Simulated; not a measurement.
# Geometry relaxation of CH4AlNS (part 2 of 2)

The same run, continued: CH4AlNS; RKS PBE-D4/def2-SVP.

Geometry of the input (Å):
```
N  -1.0744  1.4694  0.0266
C  0.0840  1.1336  0.4356
Al 0.9743  -0.6148  0.1346
S  -0.2033  -2.2087  -0.7750
H  -1.5285  0.7116  -0.4915
H  0.6075  1.9236  0.9934
H  2.4796  -0.9258  0.4953
H  0.4809  -0.6949  1.5700
```

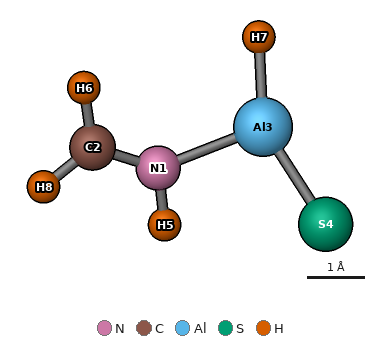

The geometry at step 24 of the log (ball-and-stick view, seen on its broad side; atoms are numbered from 1 in the order of the input).

**Trajectory as extended XYZ, continued**
```
8
Properties=species:S:1:pos:R:3:forces:R:3 step=11 energy=-20004.92105
N    -0.7558    1.2836   -0.1985    0.3069  -0.2128   1.0211
C    -0.0696    1.1236    0.8856   -0.2985  -0.4983  -0.8116
Al    1.2047   -1.2393   -0.1453    0.1980   0.1791   0.0000
S    -0.4627   -2.2642   -0.6485   -0.2015  -0.1600  -0.0449
H    -1.2345    0.3743   -0.4175    0.2043   0.1759  -0.0920
H     0.5440    1.9470    1.3118   -0.0955  -0.0319  -0.0334
H     2.5935   -0.5428    0.1741    0.0030  -0.0409  -0.0004
H     0.0005    0.1118    1.4272   -0.1167   0.5889  -0.0388
8
Properties=species:S:1:pos:R:3:forces:R:3 step=12 energy=-20004.94764
N    -0.7475    1.2895   -0.1881    0.3020  -0.2411   0.5599
C    -0.0743    1.1461    0.9009   -0.3812  -0.0659  -0.5175
Al    1.2186   -1.2744   -0.1929   -0.0506   0.0041  -0.0391
S    -0.4686   -2.3135   -0.6542    0.0866   0.0740   0.0401
H    -1.1832    0.3645   -0.4293    0.0973   0.2141  -0.0150
H     0.4870    1.9937    1.3513   -0.0397  -0.0192  -0.0938
H     2.6125   -0.5859    0.1319   -0.0308  -0.0371  -0.0176
H    -0.0245    0.1739    1.4695    0.0164   0.0710   0.0829
8
Properties=species:S:1:pos:R:3:forces:R:3 step=13 energy=-20004.96031
N    -0.7012    1.2451   -0.2036    0.1444  -0.1549   0.1036
C    -0.0767    1.1300    0.9098   -0.1418  -0.1019  -0.0093
Al    1.2087   -1.2362   -0.2154   -0.0881  -0.0132  -0.0336
S    -0.4916   -2.2696   -0.6435    0.0929   0.0289   0.0238
H    -1.1433    0.3227   -0.4379    0.0140   0.1718   0.0200
H     0.4942    1.9839    1.3381   -0.0528  -0.0341  -0.0691
H     2.6117   -0.5715    0.1065   -0.0026  -0.0145  -0.0170
H    -0.0818    0.1894    1.5350    0.0339   0.1179  -0.0183
8
Properties=species:S:1:pos:R:3:forces:R:3 step=14 energy=-20004.97987
N    -0.6034    1.1896   -0.2350    0.0684  -0.3108   0.0783
C    -0.0902    1.1238    0.9394   -0.0830  -0.1674   0.3080
Al    1.2030   -1.2026   -0.2700   -0.1256  -0.0245  -0.0518
S    -0.4893   -2.2725   -0.6449    0.1083   0.0169   0.0251
H    -1.1123    0.2921   -0.4315    0.0388   0.1974   0.0000
H     0.5137    1.9756    1.3268   -0.0241  -0.0809  -0.0345
H     2.6185   -0.5640    0.0441    0.0001   0.0135  -0.0192
H    -0.2199    0.2520    1.6602    0.0170   0.3557  -0.3059
8
Properties=species:S:1:pos:R:3:forces:R:3 step=15 energy=-20005.01734
N    -0.4993    1.1329   -0.2535   -0.0477  -0.4846   0.2540
C    -0.1126    1.1301    0.9746    0.0374  -0.2256   0.2640
Al    1.1948   -1.1784   -0.3255   -0.1154   0.0332  -0.0559
S    -0.4696   -2.3111   -0.6448    0.1052   0.0338   0.0253
H    -1.0910    0.2795   -0.4187    0.1001   0.2316  -0.0413
H     0.5532    1.9531    1.3244   -0.0645  -0.1276   0.0402
H     2.6163   -0.5447   -0.0185   -0.0270   0.0114  -0.0336
H    -0.3717    0.3325    1.7509    0.0120   0.5277  -0.4528
8
Properties=species:S:1:pos:R:3:forces:R:3 step=16 energy=-20005.08821
N    -0.3956    1.0376   -0.2636    0.3289  -0.1103   0.5839
C    -0.1102    1.1177    0.9947   -0.2408  -0.1380   0.2904
Al    1.1802   -1.1393   -0.3756   -0.1393   0.1601  -0.0640
S    -0.4568   -2.3287   -0.6428    0.1035  -0.0010   0.0127
H    -1.0708    0.2661   -0.3977   -0.2231  -0.2860  -0.1757
H     0.5910    1.9163    1.3272    0.0618  -0.1963   0.0323
H     2.6057   -0.5114   -0.0713   -0.0231  -0.0067  -0.0469
H    -0.5236    0.4355    1.8180    0.1321   0.5783  -0.6328
8
Properties=species:S:1:pos:R:3:forces:R:3 step=17 energy=-20005.22364
N    -0.2802    0.9226   -0.2581   -0.2628  -0.5283   1.1683
C    -0.1384    1.1348    1.0236    0.4017  -0.2879  -0.2053
Al    1.1373   -1.0625   -0.4187   -0.0757   0.3037  -0.1121
S    -0.4306   -2.3553   -0.6497    0.0614  -0.0182   0.0053
H    -1.0480    0.2208   -0.3782    0.0722   0.0952  -0.1940
H     0.6770    1.8388    1.3335   -0.2628  -0.2800   0.0800
H     2.5775   -0.4664   -0.1188    0.0121  -0.0192  -0.0423
H    -0.6745    0.5612    1.8554    0.0539   0.7348  -0.6998
8
Properties=species:S:1:pos:R:3:forces:R:3 step=18 energy=-20005.39276
N    -0.2172    0.8078   -0.2322   -0.3952  -0.8991   0.8222
C    -0.0881    1.0799    1.0375   -0.7120   0.4210   0.4349
Al    1.1132   -0.9875   -0.4623   -0.0593   0.3946  -0.0900
S    -0.4014   -2.3578   -0.6550    0.0438  -0.0717  -0.0371
H    -1.0703    0.2013   -0.3584    0.4149   0.1959  -0.1381
H     0.7200    1.7913    1.3466    0.0166  -0.6088   0.0487
H     2.5731   -0.4458   -0.1490    0.0141  -0.0198  -0.0706
H    -0.8093    0.7047    1.8617    0.6771   0.5880  -0.9699
8
Properties=species:S:1:pos:R:3:forces:R:3 step=19 energy=-20005.59986
N    -0.1693    0.6635   -0.1889   -1.2815  -0.1175   1.1705
C    -0.1306    1.1279    1.0402    0.3575  -0.1667   0.6866
Al    1.0831   -0.8930   -0.4870    0.3074  -0.1426  -0.2056
S    -0.3553   -2.3609   -0.6724    0.0900  -0.0653  -0.0491
H    -1.0837    0.1589   -0.3388    0.5240   0.2110  -0.2014
H     0.8255    1.6529    1.3691   -0.7973  -0.5623  -0.0825
H     2.5725   -0.4210   -0.1865    0.0004   0.0239  -0.0735
H    -0.9222    0.8656    1.8534    0.7994   0.8196  -1.2451
8
Properties=species:S:1:pos:R:3:forces:R:3 step=20 energy=-20005.80235
N    -0.1985    0.6305   -0.1362   -0.1896  -0.5049   0.6771
C    -0.1282    1.1134    1.0695   -0.1095   0.3812   0.6874
Al    1.1144   -0.9141   -0.5239   -0.0777   0.0748  -0.1169
S    -0.3076   -2.3974   -0.7029    0.0956  -0.0425  -0.0681
H    -1.1101    0.1585   -0.3129    0.0696   0.1085  -0.1928
H     0.8543    1.5656    1.4059   -0.6928  -0.4273  -0.0634
H     2.5917   -0.4058   -0.2317    0.0215   0.0516  -0.0721
H    -0.9959    1.0431    1.8212    0.8827   0.3587  -0.8513
8
Properties=species:S:1:pos:R:3:forces:R:3 step=21 energy=-20005.97645
N    -0.1840    0.5261   -0.0530   -0.5174  -0.1083   0.5130
C    -0.1341    1.1328    1.0964   -0.2539   0.1473   0.4301
Al    1.1166   -0.9260   -0.5470   -0.0079  -0.0052  -0.0916
S    -0.2573   -2.4485   -0.7641    0.0711  -0.1007  -0.0820
H    -1.1325    0.1624   -0.2974    0.3301   0.0744  -0.0163
H     0.8622    1.4940    1.4561   -0.4047  -0.2073   0.0158
H     2.5882   -0.3799   -0.2841    0.0231   0.0276  -0.0659
H    -1.0390    1.2329    1.7822    0.7595   0.1721  -0.7030
8
Properties=species:S:1:pos:R:3:forces:R:3 step=22 energy=-20006.08231
N    -0.1956    0.4619    0.0206   -0.1137  -0.2217   0.2461
C    -0.1371    1.1513    1.1136   -0.2242   0.1796   0.3888
Al    1.1161   -0.9337   -0.5536   -0.0437   0.0078  -0.0733
S    -0.2149   -2.4796   -0.8409    0.0127  -0.1643  -0.0781
H    -1.1424    0.1191   -0.2408    0.1385   0.1346  -0.0946
H     0.8646    1.4229    1.5170   -0.2759   0.0128  -0.0456
H     2.5858   -0.3637   -0.3298    0.0176   0.0390  -0.0354
H    -1.0565    1.4157    1.7030    0.4886   0.0123  -0.3078
8
Properties=species:S:1:pos:R:3:forces:R:3 step=23 energy=-20006.12520
N    -0.1541    0.4052    0.1328   -0.0872   0.0002   0.4068
C    -0.1461    1.1992    1.1607   -0.1935  -0.0606  -0.1454
Al    1.0848   -0.9833   -0.5720    0.3225   0.1003   0.0368
S    -0.1971   -2.5439   -0.9869   -0.0296  -0.0018  -0.0332
H    -1.0747    0.0479   -0.1894   -0.1089   0.2081   0.1180
H     0.8311    1.5273    1.5838   -0.2700  -0.1077  -0.1008
H     2.5686   -0.4044   -0.3917   -0.0622  -0.0532  -0.0460
H    -1.0925    1.5459    1.6517    0.4288  -0.0853  -0.2362
8
Properties=species:S:1:pos:R:3:forces:R:3 step=24 energy=-20006.14921
N    -0.1767    0.3314    0.2240   -0.2490  -0.2801  -0.4249
C    -0.1574    1.2004    1.1701   -0.1348   0.5227   0.4255
Al    1.1067   -0.9971   -0.5588   -0.0682  -0.0546   0.0226
S    -0.1634   -2.5466   -1.0743    0.0771   0.0466  -0.0121
H    -1.1163    0.0439   -0.1276    0.2306   0.0417   0.1661
H     0.8243    1.5197    1.5814   -0.1909  -0.0683   0.0031
H     2.5928   -0.4163   -0.4205   -0.0922   0.0194   0.0223
H    -1.0900    1.6585    1.5947    0.4274  -0.2274  -0.2026
8
Properties=species:S:1:pos:R:3:forces:R:3 step=25 energy=-20006.16146
N    -0.1929    0.3335    0.2172   -0.0289  -0.0732   0.0088
C    -0.1483    1.2179    1.1566   -0.0236   0.0177   0.1578
Al    1.0891   -1.0040   -0.5440   -0.0592  -0.0530  -0.0573
S    -0.1232   -2.5782   -1.1174    0.0445   0.0723   0.0332
H    -1.1391    0.0456   -0.0946    0.0216   0.0517  -0.0078
H     0.8349    1.5046    1.5786   -0.0692   0.0253  -0.0719
H     2.5624   -0.4032   -0.3984   -0.0390   0.0349   0.0480
H    -1.0628    1.6776    1.5908    0.1539  -0.0758  -0.1108
8
Properties=species:S:1:pos:R:3:forces:R:3 step=26 energy=-20006.15462 accepted=F
N    -0.1979    0.2919    0.2137    0.0261   0.3464   0.1948
C    -0.1210    1.1852    1.1467   -0.1149  -0.0579  -0.2095
Al    1.0911   -1.0082   -0.5673    0.0154   0.1877   0.1490
S    -0.1488   -2.5515   -1.1151   -0.0366  -0.2471  -0.1329
H    -1.1554    0.0423   -0.0866   -0.0188  -0.0873   0.0049
H     0.8685    1.4982    1.5251    0.0284  -0.0747   0.0118
H     2.5091   -0.3228   -0.2998    0.0563  -0.0676  -0.0535
H    -1.0256    1.6588    1.5724    0.0440   0.0005   0.0354
8
Properties=species:S:1:pos:R:3:forces:R:3 step=27 energy=-20006.16820
N    -0.2048    0.3185    0.2198   -0.0116  -0.0033   0.0520
C    -0.1353    1.2054    1.1557    0.0193   0.0230  -0.0510
Al    1.0777   -1.0065   -0.5487   -0.0209  -0.0060  -0.0097
S    -0.1058   -2.5904   -1.1391    0.0123   0.0068  -0.0045
H    -1.1595    0.0550   -0.0815   -0.0070  -0.0038  -0.0065
H     0.8549    1.5007    1.5483    0.0015  -0.0232  -0.0102
H     2.5290   -0.3712   -0.3496    0.0023   0.0137   0.0201
H    -1.0361    1.6824    1.5841    0.0042  -0.0071   0.0097
8
Properties=species:S:1:pos:R:3:forces:R:3 step=28 energy=-20006.17062
N    -0.2191    0.2984    0.2328   -0.0390   0.1071   0.0572
C    -0.1244    1.2077    1.1457    0.0022  -0.0860  -0.0745
Al    1.0677   -1.0118   -0.5489   -0.0170   0.0036   0.0176
S    -0.0835   -2.6032   -1.1790    0.0177   0.0018  -0.0133
H    -1.1826    0.0536   -0.0557    0.0162  -0.0365   0.0043
H     0.8738    1.4962    1.5195    0.0397  -0.0123  -0.0082
H     2.5006   -0.3475   -0.3045    0.0091  -0.0088   0.0016
H    -1.0125    1.7005    1.5791   -0.0289   0.0311   0.0154
8
Properties=species:S:1:pos:R:3:forces:R:3 step=29 energy=-20006.17253
N    -0.2366    0.2810    0.2483   -0.0553   0.1393   0.1193
C    -0.1155    1.2113    1.1379   -0.0010  -0.1017  -0.1342
Al    1.0552   -1.0174   -0.5419   -0.0065  -0.0145  -0.0027
S    -0.0549   -2.6117   -1.2382    0.0320   0.0347   0.0063
H    -1.2083    0.0400   -0.0154    0.0372  -0.0341  -0.0022
H     0.8940    1.5023    1.4790    0.0314  -0.0220  -0.0041
H     2.4758   -0.3371   -0.2554   -0.0072  -0.0230  -0.0049
H    -0.9895    1.7256    1.5747   -0.0305   0.0214   0.0225
8
Properties=species:S:1:pos:R:3:forces:R:3 step=30 energy=-20006.17395
N    -0.2542    0.2648    0.2649   -0.0615   0.1282   0.1139
C    -0.1088    1.2186    1.1250   -0.0041  -0.0849  -0.0725
Al    1.0451   -1.0191   -0.5362    0.0159  -0.0234  -0.0057
S    -0.0309   -2.6074   -1.2968    0.0304   0.0420   0.0120
H    -1.2319    0.0162    0.0290    0.0723  -0.0121   0.0018
H     0.9128    1.5135    1.4314   -0.0310  -0.0251  -0.0238
H     2.4587   -0.3383   -0.2034   -0.0367  -0.0266  -0.0158
H    -0.9708    1.7457    1.5749    0.0146   0.0020  -0.0098
8
Properties=species:S:1:pos:R:3:forces:R:3 step=31 energy=-20006.17469
N    -0.2597    0.2552    0.2794   -0.0088   0.1034   0.1120
C    -0.1087    1.2220    1.1231   -0.0077  -0.0493  -0.0723
Al    1.0427   -1.0234   -0.5272    0.0126  -0.0118  -0.0257
S    -0.0231   -2.5984   -1.3264    0.0168   0.0250   0.0134
H    -1.2363    0.0006    0.0495    0.0349  -0.0060   0.0021
H     0.9166    1.5213    1.4143   -0.0475  -0.0256  -0.0140
H     2.4554   -0.3441   -0.1919   -0.0307  -0.0176  -0.0009
H    -0.9669    1.7608    1.5683    0.0305  -0.0181  -0.0146
8
Properties=species:S:1:pos:R:3:forces:R:3 step=32 energy=-20006.17514
N    -0.2649    0.2419    0.3015    0.0669   0.0552   0.0570
C    -0.1087    1.2303    1.1170   -0.0121  -0.0310  -0.0286
Al    1.0395   -1.0205   -0.5321   -0.0070  -0.0303   0.0228
S    -0.0149   -2.5836   -1.3658   -0.0032   0.0158  -0.0068
H    -1.2384   -0.0298    0.0849   -0.0367   0.0150  -0.0002
H     0.9201    1.5362    1.3877   -0.0500  -0.0026  -0.0146
H     2.4497   -0.3605   -0.1638    0.0014   0.0164  -0.0063
H    -0.9623    1.7799    1.5595    0.0408  -0.0384  -0.0233
8
Properties=species:S:1:pos:R:3:forces:R:3 step=33 energy=-20006.17560
N    -0.2640    0.2336    0.3126    0.0604   0.0310   0.0322
C    -0.1078    1.2345    1.1116   -0.0131  -0.0529   0.0077
Al    1.0406   -1.0304   -0.5196   -0.0229  -0.0013  -0.0158
S    -0.0177   -2.5718   -1.3881    0.0050   0.0080   0.0070
H    -1.2371   -0.0420    0.0993   -0.0402   0.0136   0.0045
H     0.9205    1.5443    1.3767   -0.0241   0.0113  -0.0138
H     2.4461   -0.3591   -0.1562    0.0150   0.0012   0.0069
H    -0.9606    1.7848    1.5527    0.0198  -0.0109  -0.0288
8
Properties=species:S:1:pos:R:3:forces:R:3 step=34 energy=-20006.17602
N    -0.2619    0.2252    0.3255   -0.0070  -0.0208  -0.0192
C    -0.1073    1.2350    1.1111    0.0082   0.0378   0.0307
Al    1.0391   -1.0327   -0.5207    0.0029  -0.0021   0.0009
S    -0.0156   -2.5655   -1.4076   -0.0023   0.0061   0.0007
H    -1.2380   -0.0475    0.1187   -0.0008  -0.0098  -0.0018
H     0.9182    1.5581    1.3689   -0.0004  -0.0082  -0.0075
H     2.4470   -0.3685   -0.1485    0.0007   0.0006   0.0013
H    -0.9616    1.7898    1.5416   -0.0011  -0.0036  -0.0050
8
Properties=species:S:1:pos:R:3:forces:R:3 step=35 energy=-20006.17616
N    -0.2621    0.2195    0.3327    0.0069   0.0063   0.0070
C    -0.1072    1.2372    1.1090   -0.0048  -0.0051  -0.0048
Al    1.0401   -1.0341   -0.5183    0.0013   0.0082   0.0051
S    -0.0180   -2.5554   -1.4203   -0.0029  -0.0036  -0.0039
H    -1.2377   -0.0590    0.1303    0.0006  -0.0012   0.0006
H     0.9189    1.5640    1.3591   -0.0002  -0.0013  -0.0027
H     2.4477   -0.3722   -0.1401   -0.0017  -0.0022  -0.0001
H    -0.9616    1.7939    1.5366    0.0009  -0.0012  -0.0012
8
Properties=species:S:1:pos:R:3:forces:R:3 step=36 energy=-20006.17628
N    -0.2625    0.2055    0.3531    0.0096   0.0244   0.0227
C    -0.1068    1.2431    1.1034   -0.0088  -0.0425  -0.0339
Al    1.0393   -1.0385   -0.5134   -0.0049   0.0039   0.0030
S    -0.0175   -2.5359   -1.4575    0.0046   0.0091   0.0049
H    -1.2380   -0.0831    0.1630    0.0097   0.0107   0.0066
H     0.9196    1.5825    1.3351   -0.0041  -0.0038  -0.0026
H     2.4468   -0.3848   -0.1191   -0.0038  -0.0037  -0.0024
H    -0.9609    1.8050    1.5244   -0.0023   0.0020   0.0018
8
Properties=species:S:1:pos:R:3:forces:R:3 step=37 energy=-20006.17633
N    -0.2622    0.2006    0.3598    0.0046   0.0164   0.0137
C    -0.1071    1.2445    1.1010   -0.0042  -0.0269  -0.0158
Al    1.0400   -1.0393   -0.5116   -0.0079  -0.0001   0.0017
S    -0.0186   -2.5277   -1.4678    0.0052   0.0067   0.0033
H    -1.2379   -0.0902    0.1739    0.0143   0.0061   0.0024
H     0.9190    1.5880    1.3282   -0.0037  -0.0035  -0.0050
H     2.4484   -0.3897   -0.1137   -0.0053  -0.0018  -0.0016
H    -0.9615    1.8079    1.5193   -0.0030   0.0032   0.0014
```

**Results in brief**

- outcome: converged
- total energy: −20006.1764 eV
- mean-field energy: −20006.0187 eV
- dispersion energy: −0.1577 eV
- SCF solution under orbital rotations: stable
- largest force (length of the vector) at the end: 0.031 eV/Å
- dipole moment: 7.82 D
- hardware: 2 threads of Arm Neoverse V2, 23 GiB of memory available, shared host
- wall time: 63 s (CPU time 2 min)
- peak memory: 0.15 GiB
